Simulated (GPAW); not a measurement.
# Where the electrons go in ZnS

ZnS, hexagonal, space group P6₃mc (No. 186); a = 3.855 Å and c = 6.293 Å. Plotted is the PBE density from GPAW (a 450 eV cutoff and 6 × 6 × 3 k-points) minus the superposed densities of free spherical atoms, in a plane that holds the shortest Zn–S distance. The cell and the atoms were relaxed with PBE first. Green marks more electrons than in the free atoms, pink fewer; grey discs hide the 0.65 Å about each nucleus in or near the plane.

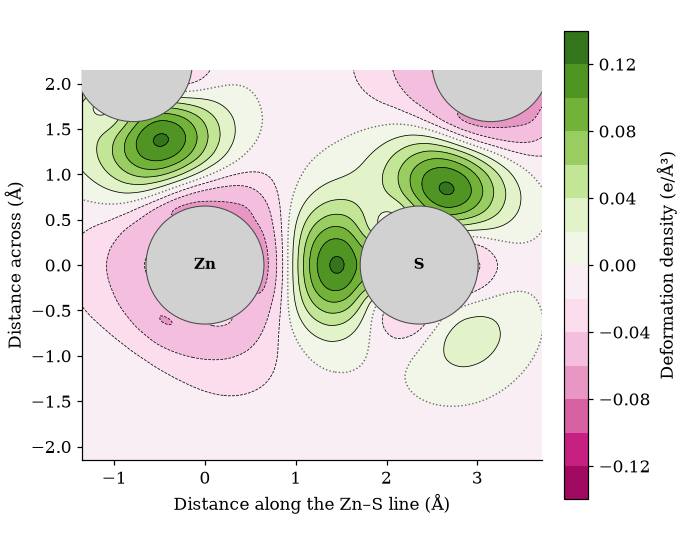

Zn and S are 2.36 Å apart. Along the line between them the deformation density peaks 0.90 Å from S, at 0.133 e/Å³; halfway it is 0.094 e/Å³. This pile-up between the nuclei is the sign of a covalent bond. Summed over the region nearest to each atom, the charges are S −0.29 e and Zn +0.29 e (positive: electrons lost). Charges counted in this way are much smaller than oxidation numbers. In the whole cell, more than half an ångström from the nuclei, the deformation density runs from −0.081 to 0.133 e/Å³.

Unless a measurement is named, the values are calculated.

Cost of the run (GPAW, SCF and density, PBE, ZnS, 4 atoms, k-mesh 6×6×3, cutoff 450 eV): 11 s of wall time on 4 MPI ranks of Arm Neoverse N1, shared host.
